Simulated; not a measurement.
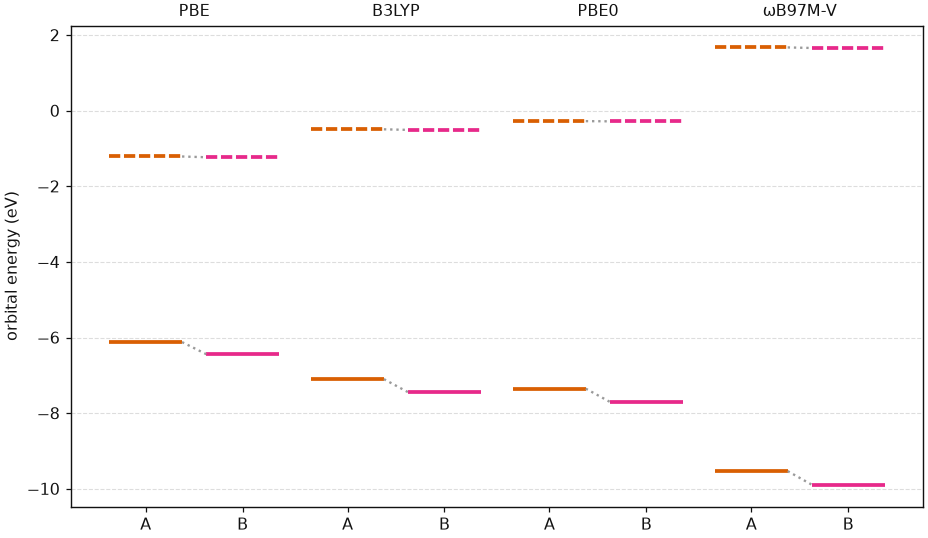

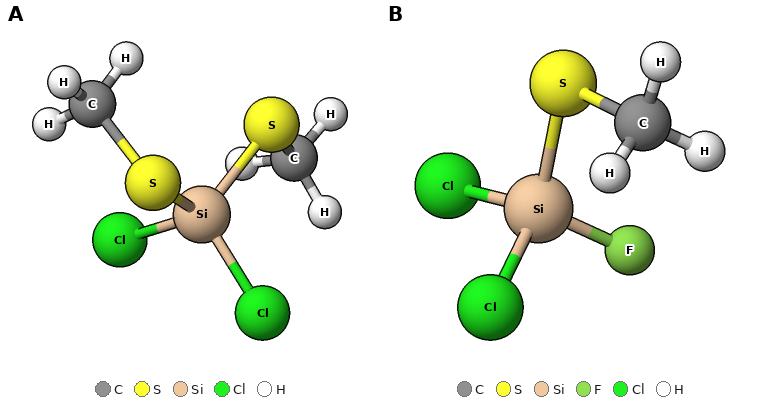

One change: A, C₂H₆Cl₂S₂Si (SMILES CS[Si](Cl)(Cl)SC), becomes B, CH₃Cl₂FSSi (SMILES CS[Si](F)(Cl)Cl). CH₃S (bound through S) on Si is replaced by F. HOMO (solid) and LUMO (dashed) computed in def2-TZVPP at PBE0-D4/def2-TZVP geometries, both minima by their frequencies, gas phase. Empty levels above zero depend strongly on the basis.

Question: What does the change do to HOMO and LUMO?

Answer: PBE: the HOMO falls by 0.32 eV, the LUMO falls by 0.02 eV, and the separation goes from 4.91 to 5.21 eV. B3LYP: the HOMO falls by 0.35 eV, the LUMO falls by 0.02 eV, and the separation goes from 6.61 to 6.94 eV. PBE0: the HOMO falls by 0.35 eV, the LUMO hardly moves, and the separation goes from 7.08 to 7.42 eV. ωB97M-V: the HOMO falls by 0.36 eV, the LUMO hardly moves, and the separation goes from 11.21 to 11.55 eV.

Question: Do the functionals agree on the effect?

Answer: They agree on the direction for both levels; the HOMO shift lies between −0.36 and −0.32 eV and the LUMO shift between −0.02 and 0.00 eV, while the separations themselves differ by up to 6.3 eV between functionals.

Caveats: one conformer of each flexible molecule.
